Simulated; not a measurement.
# Geometry relaxation of CmC

CmC (P6₃mc, 4 atoms in the cell), computed with DFT PBEsol, scalar-relativistic, plane waves, PAW, spin-polarised.

The structure was built on a prototype by a generator; it need not be a known phase. It belongs to a series of runs on one base structure; here: volume 23.640 Å³/atom. Figures and captions count atoms from 1; the log counts them from 0 in places.

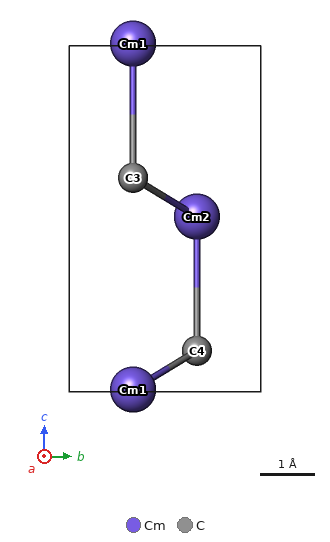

**Figure 1.** The starting structure (ball-and-stick view of the cell of the calculation, along the a axis; atoms are numbered from 1 in the order of the input).

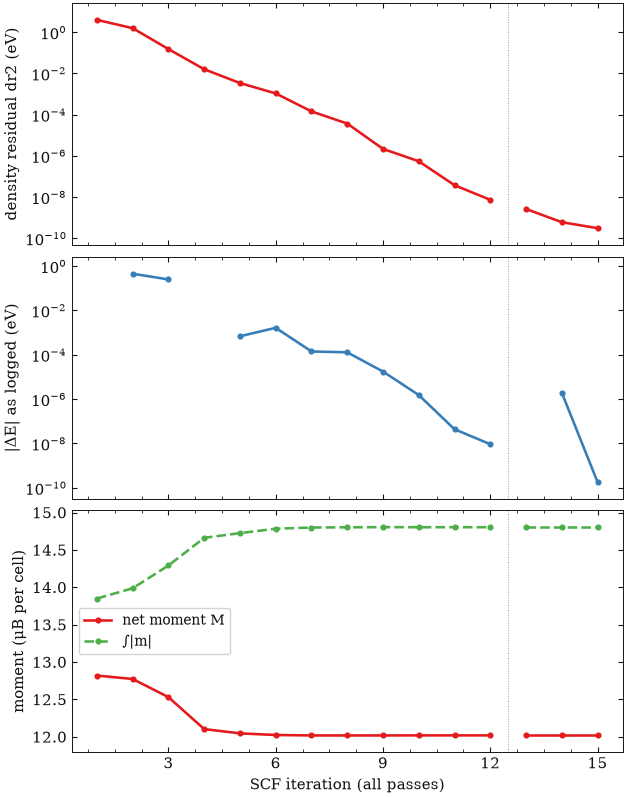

**Figure 2.** Convergence of the self-consistent field: density residual dr2, size of the energy change and magnetic moment against the SCF iteration. The dotted lines part the SCF passes of the relaxation: geometry steps, rejected trials and re-solves on a re-selected basis. The passes take 12 and 3 iterations. The net moment goes from 12.8 to 12.0 μB per cell.

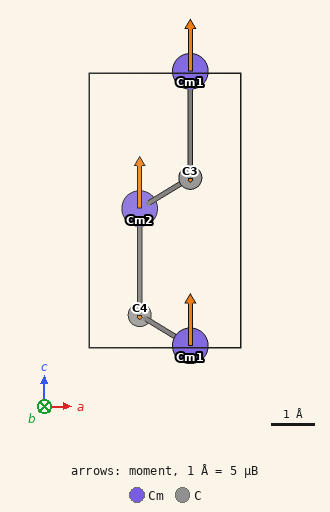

**Figure 3.** Magnetic moments of the sites as orange arrows (ball-and-stick view of the cell of the calculation, along the b axis; atoms are numbered from 1 in the order of the input); small moments hardly show. The run is collinear, so the axis drawn is arbitrary. Site moments: Cm1, Cm2 (6.20 μB); C3, C4 (−0.61 μB). They are counted near the atoms and needn't add up to the moment of the cell.

The input that produced these results follows, with the program's output.

### Input file
```yaml
crystal:
  lattice:
    - [4.1163432423, 0.0, 0.0]
    - [-2.0581716211, 3.5648578185, 0.0]
    - [0.0, 0.0, 6.4439837245]
  atoms:
    - { symbol: Cm, position: [0.6666666667, 0.3333333333, 0.0065822623], spin: 6.9 }
    - { symbol: Cm, position: [0.3333333333, 0.6666666667, 0.5065822623], spin: 6.9 }
    - { symbol: C, position: [0.6666666667, 0.3333333333, 0.6186177377] }
    - { symbol: C, position: [0.3333333333, 0.6666666667, 0.1186177377] }
basis:
  ecutwfc: 420
  ecutrho_ratio: 4
kpoints:
  mp_grid: { grid: [6, 6, 4] }
hamiltonian:
  xc: pbesol
scf:
  occupations: { method: gaussian, width: 0.05 }
output:
  forces: true
  stress: true
  eigenvalues: true
  populations: true
magnetization:
  spin_polarized: true
relax:
  f_tol: 0.04
  max_steps: 40
  cell: { stress_tol: 0.4, fix: [volume] }
```

Run as:
```bash
dft run input.yaml --threads 4 --pin off --max-ram 4096MiB --backend cpu --events-out ev --progress --plain --runs-dir out
```

### Output
```
Cm: projections on atomic orbitals take those of the free atom [Xe 4f14 5d10] 5f7 6s2 6p6 6d1 7s2, of charge +0.00 (hamiltonian.pseudopotentials.projection_atoms); the dataset's partial waves leave at most 1.5e-4 of an orbital's norm unspanned inside its sphere
Engine: dft, aarch64-unknown-linux-gnu
Pseudopotentials: kind: paw
Pseudopotential: Cm, paw, valence charge 18, recommended cutoff 420 eV (normal), Cm.paw
Pseudopotential: C, paw, valence charge 4, recommended cutoff 420 eV (normal), C.paw
Functional definition: PBEsol
  exchange = pbesol_x
  correlation = pbesol_c
Crystal: 4 atoms, lattice volume = 94.560 Å³
Basis set: ecut = 420 eV, 1797 PW (Γ), exchange–correlation on 60×60×90 points (8 copies of the dense FFT grid, shifted against one another)
Bands: 35, of which v1, the nominal top of the filled ones, is band 22 counted from 1 (21 counted from 0)
Symmetry: 12 space group operations
Space group: P63mc (ITA 186), of the structure as read, at distance tolerance 4.6e-5 Å
Magnetic group: BNS 186.203 (UNI 1433), of the structure as read, at distance tolerance 4.6e-5 Å
k-points: 21 of 144 (time reversal used)
Non-local potential: Cm, projectors of the file, l = 0: 3, l = 1: 2, l = 2: 2, l = 3: 3
Non-local potential: C, projectors of the file, l = 0: 2, l = 1: 2, l = 2: 1
PAW form: soft (Blöchl's): semilocal exchange-correlation on the pseudo side does not see the compensation charge
PAW frozen core: Cm, regenerated for the run's functional, and the local potential with it (the file was generated under x = pbe(κ = 0.804, μ = 0.2195149727645171), c = pbe(β = 0.06672455060314922))
PAW frozen core: C, regenerated for the run's functional, and the local potential with it (the file was generated under x = pbe(κ = 0.804, μ = 0.2195149727645171), c = pbe(β = 0.06672455060314922))
PAW one-centre angular grid: Cm, 590 points (default); XC on 64 Gauss nodes
PAW one-centre angular grid: C, 110 points (default); XC on 64 Gauss nodes
Initial density: superposition of atomic densities (chi_scale 0.1, normalization cell, long waves kept (reshape's long-wave potential 0.00 eV rms))
Starting moments: Σ|m| = 13.8 μB on 2 of 4 sites
Initial wavefunctions: pseudopotential atomic-orbital guess
Functional: x = pbesol(κ = 0.804, μ = 0.12345679012345678), c = pbesol(β = 0.046)
SCF iter   1: F=—  HF=-32479.093005 eV  |F-HF|=—  |Δ(HF+E_count)|=         —  Δρ=3.15e-2 (↑2.19e-2 ↓3.15e-2)  dr2=3.98e0  dr2_m=1.49e-1  M=12.820 μB ∫|m|=13.850 μB  β_m=0.30  ethr=3.10e-3  ⟨swp⟩=4.9  Hψ=4742  notcnv=0  defer=2
Mixer restart at iter 1: flushing history
preconditioner: auto → Kerker (q_TF=auto, 2.402 Å⁻¹)  [metal: Δε(μ)=0.013 eV  Ē_g=10.289 eV  σ=0.050 eV  W_gap=0.15  n_scr=22 (ndim 8)  ℏωp=24.2 eV  f_vac=0.000  D(μ)=4.56/eV (n_scr^D=36)]
spin=Collinear: Kerker preconditioning applied to the charge; magnetization (m = ρ↑ − ρ↓) channel mixes plain (no charge-response kernel on spin).
SCF iter   2: F=—  HF=-32478.644591 eV  |F-HF|=—  |Δ(HF+E_count)|=   4.48e-1  Δρ=2.13e-2 (↑1.38e-2 ↓2.13e-2)  dr2=1.57e0  dr2_m=8.25e-2  M=12.774 μB ∫|m|=13.988 μB  β_m=0.54  ethr=3.10e-3  ⟨swp⟩=2.0  Hψ=2214  notcnv=0  defer=91
SCF iter   3: F=—  HF=-32478.397800 eV  |F-HF|=—  |Δ(HF+E_count)|=   2.47e-1  Δρ=7.72e-3 (↑7.11e-3 ↓7.72e-3)  dr2=1.52e-1  dr2_m=2.27e-2  M=12.531 μB ∫|m|=14.292 μB  β_m=0.76  ethr=3.10e-3  ⟨swp⟩=2.1  Hψ=2188  notcnv=0  defer=118
SCF iter   4: F=—  HF=-32478.430433 eV  |F-HF|=—  |Δ(HF+E_count)|=         —  Δρ=4.69e-3 (↑4.23e-3 ↓4.69e-3)  dr2=1.59e-2  dr2_m=1.49e-2  M=12.104 μB ∫|m|=14.662 μB  β_m=0.76  ethr=3.45e-4  ⟨swp⟩=2.5  Hψ=2341  notcnv=0  defer=121
Mixer restart at iter 4: flushing history
SCF iter   5: F=—  HF=-32478.429755 eV  |F-HF|=—  |Δ(HF+E_count)|=   6.78e-4  Δρ=2.27e-3 (↑2.17e-3 ↓2.27e-3)  dr2=3.41e-3  dr2_m=3.83e-3  M=12.047 μB ∫|m|=14.725 μB  β_m=0.88  ethr=3.62e-5  ⟨swp⟩=2.5  Hψ=2626  notcnv=0  defer=121
SCF iter   6: F=—  HF=-32478.431382 eV  |F-HF|=—  |Δ(HF+E_count)|=   1.63e-3  Δρ=8.82e-4 (↑8.82e-4 ↓4.92e-4)  dr2=1.07e-3  dr2_m=2.86e-4  M=12.025 μB ∫|m|=14.784 μB  β_m=0.82  ethr=7.76e-6  ⟨swp⟩=2.5  Hψ=2553  notcnv=0  defer=121
SCF iter   7: F=—  HF=-32478.431243 eV  |F-HF|=—  |Δ(HF+E_count)|=   1.40e-4  Δρ=2.53e-4 (↑2.53e-4 ↓1.70e-4)  dr2=1.43e-4  dr2_m=1.06e-5  M=12.019 μB ∫|m|=14.800 μB  β_m=0.91  ethr=2.43e-6  ⟨swp⟩=2.0  Hψ=2620  notcnv=0  defer=121
SCF iter   8: F=—  HF=-32478.431371 eV  |F-HF|=—  |Δ(HF+E_count)|=   1.28e-4  Δρ=8.17e-5 (↑6.56e-5 ↓8.17e-5)  dr2=3.68e-5  dr2_m=2.01e-7  M=12.019 μB ∫|m|=14.803 μB  β_m=0.96  ethr=3.26e-7  ⟨swp⟩=2.5  Hψ=2298  notcnv=0  defer=121
SCF iter   9: F=—  HF=-32478.431388 eV  |F-HF|=—  |Δ(HF+E_count)|=   1.74e-5  Δρ=4.42e-5 (↑2.66e-5 ↓4.42e-5)  dr2=2.17e-6  dr2_m=7.36e-7  M=12.019 μB ∫|m|=14.805 μB  β_m=0.98  ethr=8.35e-8  ⟨swp⟩=2.0  Hψ=2027  notcnv=0  defer=121
SCF iter  10: F=—  HF=-32478.431390 eV  |F-HF|=—  |Δ(HF+E_count)|=   1.52e-6  Δρ=1.52e-5 (↑1.52e-5 ↓1.05e-5)  dr2=5.44e-7  dr2_m=2.42e-8  M=12.020 μB ∫|m|=14.804 μB  β_m=0.99  ethr=4.94e-9  ⟨swp⟩=2.2  Hψ=2284  notcnv=0  defer=121
SCF iter  11: F=—  HF=-32478.431390 eV  |F-HF|=—  |Δ(HF+E_count)|=   4.36e-8  Δρ=3.31e-6 (↑3.31e-6 ↓3.03e-6)  dr2=3.76e-8  dr2_m=4.45e-9  M=12.020 μB ∫|m|=14.804 μB  β_m=0.99  ethr=1.24e-9  ⟨swp⟩=2.0  Hψ=2261  notcnv=0  defer=121
SCF iter  12: F=-32478.431390 eV  HF=-32478.431390 eV  |F-HF|=5.47e-9  |Δ(HF+E_count)|=   9.22e-9  Δρ=1.40e-6 (↑8.45e-7 ↓1.40e-6)  dr2=7.31e-9  dr2_m=1.94e-10  M=12.020 μB ∫|m|=14.804 μB  ethr=8.54e-11  ⟨swp⟩=7.3  Hψ=5366  notcnv=0
SCF 1 converged in 12 iterations: F = -32478.431390 eV  dr2 = 7.31e-9
  greatest PAW one-centre occupation: 0.995 electrons in one spin orbital (limit 2), on the Cm atom at site 1 (counted from 0), in its partial waves of l = 0
relax step   1: F+E_penalty+E_count = -32478.43139003 eV  Δ(F+E_penalty+E_count) = +0.000e0 eV  max|allowed force component| = 1.808e-2 eV/Å  Δτ_max = 0.0000 Å  P = -12.794 GPa  Ω = 94.560 Å³  fix = [volume]  reactions: volume -12.794 GPa  (12 SCF iters, dr2 threshold 1.00e-7 eV, accepted)
Initial density: handed on by an earlier stage of this run
Starting moments: Σ|m| = 13.8 μB on 2 of 4 sites; this step starts from the density that it was given
Initial wavefunctions: pseudopotential atomic-orbital guess (no wavefunctions were taken with the density)
iter 1 solved again at ethr=7.56e-8 eV; its pass at ethr=3.10e-3 eV (dr2=3.33e-5 eV) is discarded
SCF iter   1: F=—  HF=-32478.431388 eV  |F-HF|=—  |Δ(HF+E_count)|=         —  Δρ=8.19e-7 (↑7.83e-7 ↓8.19e-7)  dr2=2.63e-9  dr2_m=2.16e-10  M=12.020 μB ∫|m|=14.804 μB  β_m=0.65  ethr=7.56e-8  ⟨swp⟩=3.4  Hψ=9071  notcnv=0
eigensolver tolerance schedule: the retry pair's looser diagonalisation over-reported the residual by 12658.57 of it (diagonalisation noise at 0.45 of the residual, at the tolerance the schedule requests for it); recorded, not acted on — ethr = c·dr2/N_el stays at c = 1.0e-1
preconditioner: auto → Kerker (q_TF=auto, 2.402 Å⁻¹)  [metal: Δε(μ)=0.018 eV  Ē_g=10.267 eV  σ=0.050 eV  W_gap=0.19  n_scr=22 (ndim 8)  ℏωp=24.2 eV  f_vac=0.001  D(μ)=4.13/eV (n_scr^D=34)]
spin=Collinear: Kerker preconditioning applied to the charge; magnetization (m = ρ↑ − ρ↓) channel mixes plain (no charge-response kernel on spin).
SCF iter   2: F=—  HF=-32478.431390 eV  |F-HF|=—  |Δ(HF+E_count)|=   1.95e-6  Δρ=5.62e-7 (↑5.62e-7 ↓4.39e-7)  dr2=6.01e-10  dr2_m=1.13e-10  M=12.020 μB ∫|m|=14.804 μB  β_m=0.64  ethr=5.97e-12  ⟨swp⟩=3.0  Hψ=2988  notcnv=0
SCF iter   3: F=-32478.431390 eV  HF=-32478.431390 eV  |F-HF|=9.46e-11  |Δ(HF+E_count)|=  1.82e-10  Δρ=2.50e-7 (↑2.04e-7 ↓2.50e-7)  dr2=3.08e-10  dr2_m=5.59e-12  M=12.020 μB ∫|m|=14.804 μB  ethr=1.37e-12  ⟨swp⟩=2.1  Hψ=4363  notcnv=0
SCF 2 converged in 3 iterations: F = -32478.431390 eV  dr2 = 3.08e-10
relax step   2: F+E_penalty+E_count = -32478.43139003 eV  Δ(F+E_penalty+E_count) = -4.817e-9 eV  max|allowed force component| = 1.807e-2 eV/Å  Δτ_max = 0.0000 Å  P = -12.794 GPa  Ω = 94.560 Å³  fix = [volume]  reactions: volume -12.794 GPa  stress off target by 3.31e-1 GPa on what of the cell is left free  SCF on the basis re-selected at this cell (its energy is not comparable with the rows above)  (3 SCF iters)
basis re-selected at this cell: Δ(F+E_penalty+E_count) = -4.817e-9 eV, ΔP = -0.000 GPa vs the last step (what re-selecting the basis moved, of the pressure what is left beyond the Pulay correction that the steps carried, after the strain that the cell walked since its last selection, with what the two solves' SCF thresholds leave and, on support functions, any second-order correction that the steps lacked; it is no measure of the basis error at this ecutwfc). This SCF's stress stands 3.31e-1 GPa from its target on what of the cell is left free (relax.cell.stress_tol is 4.00e-1 GPa) and its largest allowed force component is 1.81e-2 eV/Å (relax.f_tol is 4.00e-2 eV/Å): within both
SCF converged after 3 iterations
Magnetization: 12.0195 μB (28.0098 up, 15.9902 down)
Absolute magnetization: 14.8043 μB (∫|ρ↑−ρ↓|, with the PAW one-centre terms)
Spin contamination: 1.2093 ħ² per cell (⟨S²⟩ above its minimum at these occupations)
Per-site moments (μB) at R_I (Å): [(6.204269661100335, 1.0245716652257262), (6.204269661100325, 1.0245716652257262), (-0.6107672902860029, 1.0245716652257262), (-0.6107672902860046, 1.0245716652257262)]
Free energy (F): -32478.431390 eV
Harris-Foulkes:  -32478.431390 eV  (|F-HF|=9.46e-11)
Internal energy: -32478.426224 eV  (E = F + TS)
E sigma→0 (E₀):  -32478.428807 eV
Entropy (-TS):   -0.005166 eV (-1.291 meV/atom)
Fermi energy:    9.394118 eV
--- Per-component energies (eV) ---
  E_band       = -83.960359
  E_kinetic    = 875.427308
  E_local      = -4356.317521  (includes V_loc(G=0)·N_el)
  E_nonlocal   = 1614.962769
  E_hartree    = 1620.625839
  E_xc         = -440.270939
  E_vxc        = -495.798547  (∫ρ·V_xc dr)
  E_paw        = -27597.135541  (= ΣΔE_a)
  E_vpaw       = -963.485169  (= ΣTr[D̂ρ^β])
  E_aug_tail   = 0.000012  (compensation charges beyond the density's cutoff)
  E_ewald      = -4196.263630
  E_core_change = 0.545478  (= ΣΔE_core)
  E_smearing   = -0.005166  (= −TS)
  E_closure    = -0.000000  (closes the sum)
  Σ components = -32478.431390   (vs F -32478.431390, Δ=0.00e0)
--- Forces (eV/Å), atoms counted from 1 ---
  atom   1  Cm    -0.00000000    -0.00000000     0.01807467
  atom   2  Cm     0.00000000     0.00000000     0.01807467
  atom   3  C     -0.00000000     0.00000000    -0.01807485
  atom   4  C      0.00000000    -0.00000000    -0.01807485
  max |Σ_I F_I| component: 3.65e-7 eV/Å
--- Stress (GPa, compression-positive) ---
      -12.628299       0.000000       0.000000
        0.000000     -12.628299      -0.000000
        0.000000       0.000000     -13.125263
  P = ⅓ Tr σ = -12.7940 GPa (-127.940 kbar)
--- Band table (eV; the first three rows and the last of 42) ---
  k-point 0 ↑: bands = ["-41.3241", "-41.3134", "-11.4896", "-11.1434", "-11.1434", "-11.0737", "-11.0737", "-11.0477", "0.5870", "1.6558", "7.1492", "7.2106", "7.2106", "7.3085", "7.3122", "7.3122", "7.4584", "7.5242", "7.5242", "7.5371", "7.6082", "7.6082", "7.6640", "7.6733", "8.4145", "8.8313", "8.8313", "9.0567", "9.1516", "9.1516", "12.0874", "12.6391", "12.6391", "14.1535", "14.7926"]
  k-point 1 ↑: bands = ["-41.3225", "-41.3150", "-11.4290", "-11.1333", "-11.1333", "-11.1168", "-11.0840", "-11.0840", "0.7827", "1.5497", "7.0959", "7.2192", "7.2192", "7.2861", "7.2861", "7.3674", "7.3687", "7.5154", "7.5684", "7.5684", "7.6295", "7.6295", "7.6653", "7.6719", "8.1721", "8.6673", "8.7977", "8.7977", "9.0320", "9.0320", "12.6964", "13.0314", "13.0314", "14.5501", "14.7182"]
  k-point 2 ↑: bands = ["-41.3188", "-41.3188", "-11.2771", "-11.2771", "-11.1087", "-11.1087", "-11.1087", "-11.1087", "1.2114", "1.2114", "7.1300", "7.1300", "7.2459", "7.2459", "7.2459", "7.2459", "7.4510", "7.4510", "7.6313", "7.6313", "7.6313", "7.6313", "7.6686", "7.6686", "8.2042", "8.2042", "8.8398", "8.8398", "8.8398", "8.8398", "13.7382", "13.7382", "13.9641", "13.9641", "13.9641"]
  k-point 20 ↓: bands = ["-37.7641", "-37.7641", "-9.0723", "-9.0723", "-8.7962", "-8.7962", "-8.5943", "-8.5943", "1.5881", "1.5881", "7.4515", "7.4515", "8.6580", "8.6580", "8.7959", "8.7959", "11.0607", "11.0607", "11.1402", "11.1402", "11.1447", "11.1447", "11.2320", "11.2320", "11.2938", "11.2938", "11.4565", "11.4565", "11.8957", "11.8957", "12.8230", "12.8230", "15.0596", "15.0596", "15.4688"]
--- Relaxed structure (1 steps of the walk, 1 accepted, 1 SCFs on fresh bases) ---
  F+E_penalty+E_count = -32478.43139003 eV   max|allowed force component| = 1.807e-2 eV/Å   (the final SCF, on the basis selected at the relaxed cell)
  cell:  # Å, volume = 94.5602 Å³
    - [4.116343242283717, -2.886732365180895e-11, 0.0]
    - [-2.0581716211168586, 3.5648578185285356, 0.0]
    - [0.0, 0.0, 6.4439837245]
  atoms:
    - { symbol: Cm, position: [0.6666666666666667, 0.33333333333333337, 0.0065822623] }
    - { symbol: Cm, position: [0.33333333333333337, 0.6666666666666666, 0.5065822623] }
    - { symbol: C, position: [0.6666666666666667, 0.33333333333333337, 0.6186177377] }
    - { symbol: C, position: [0.33333333333333337, 0.6666666666666666, 0.11861773770000002] }
--- Löwdin populations: 4 sites ---
  site symbol       q [e]    m [muB]
     0     Cm     17.4928     6.8002
     1     Cm     17.4928     6.8002
     2      C      4.4763    -0.7908
     3      C      4.4763    -0.7908
  spilling = 0.001406 (of n_electrons = 44.000000)
```

### Trajectory as extended XYZ (Å, eV, eV/Å), 2 frames, from step=1 to step=2
```
4
Lattice="4.1163 0.0000 0.0000 -2.0582 3.5649 0.0000 0.0000 0.0000 6.4440" Properties=species:S:1:pos:R:3:forces:R:3 step=1 energy=-32478.43139 pressure_GPa=-12.79
Cm    2.0582    1.1883    0.0424    0.0000   0.0000   0.0181
Cm    0.0000    2.3766    3.2644    0.0000   0.0000   0.0181
C     2.0582    1.1883    3.9864    0.0000   0.0000  -0.0181
C     0.0000    2.3766    0.7644    0.0000   0.0000  -0.0181
4
Lattice="4.1163 0.0000 0.0000 -2.0582 3.5649 0.0000 0.0000 0.0000 6.4440" Properties=species:S:1:pos:R:3:forces:R:3 step=2 energy=-32478.43139 pressure_GPa=-12.79
Cm    2.0582    1.1883    0.0424    0.0000   0.0000   0.0181
Cm    0.0000    2.3766    3.2644    0.0000   0.0000   0.0181
C     2.0582    1.1883    3.9864    0.0000   0.0000  -0.0181
C     0.0000    2.3766    0.7644    0.0000   0.0000  -0.0181
```

### Results in brief

```tsv
quantity	value
outcome	converged
space group (tolerance 0.01 Å)	P6₃mc (186)
electrons treated	44
free energy	−32478.4314 eV
Fermi energy	9.394 eV
gap on the k-point mesh	none (metallic)
net moment of the cell	12.02 μB
integrated absolute moment	14.80 μB
pressure	−12.79 GPa
final volume	94.56 Å³
largest force (length of the vector) at the end	0.018 eV/Å
final cell	a = 4.116 Å, b = 4.116 Å, c = 6.444 Å, α = 90.00°, β = 90.00°, γ = 120.00°
hardware	4 threads of Arm Neoverse N1, 16 GiB of memory available, shared host
wall time	14 s (CPU time 51 s)
peak memory	0.46 GiB
```

### Remarks

The electronic state found may not be the lowest one. Spin–orbit coupling is left out, which matters for Cm. The cell is under a tension of 12.8 GPa at this level, so it is not at its equilibrium volume.
